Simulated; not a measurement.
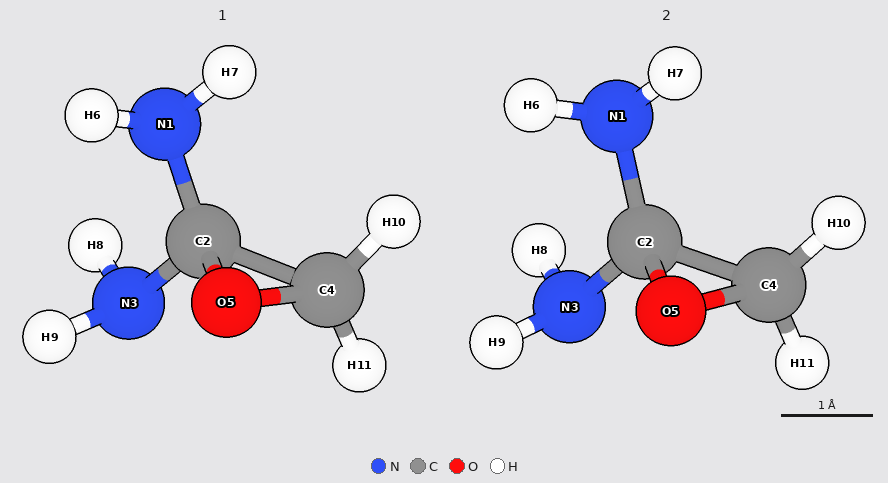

Two geometries of C2H6N2O, drawn at one scale. One is the start of a relaxation, the other its converged end. The picture is a ball-and-stick view, seen at a tilt.

The calculation used UKS B3LYP-D4/def2-SVP. Set-up: collinear spin; force threshold 0.02 eV/Å; at most 50 steps.

Q: Which one is relaxed?

A: Structure 2 is the relaxed one. The run was meant to prepare an end point of a later path (hydrogen shift) calculation, from a guessed geometry; whether the relaxed structure still is that end point isn't judged here. The largest move after the best rigid fit is that of H6, 0.25 Å. By element the largest moves are H 0.25 Å, N 0.13 Å, C 0.12 Å, O 0.09 Å. Some distances before and after: N3–H9 1.085 → 1.020 Å, N3–H8 0.956 → 1.018 Å, C4–O5 1.378 → 1.438 Å, C2–C4 1.525 → 1.469 Å. Bond angles that change, for instance: H6–N1–H7 100.3° → 107.8°, C2–C4–H10 115.0° → 120.7°, N1–C2–O5 113.6° → 119.3°. After 6 accepted moves (7 points after the start) the energy has fallen by 64.5 kJ/mol. Largest force component: 5 eV/Å at the start, 0.013 eV/Å at the end. The line search rejected the trial step at point 5 of the run, counted from 0. The run took 27 s on 2 threads of Intel(R) Xeon(R) Platinum 8375C CPU @ 2.90GHz (Ice Lake) (shared host), peak memory 0.33 GiB.
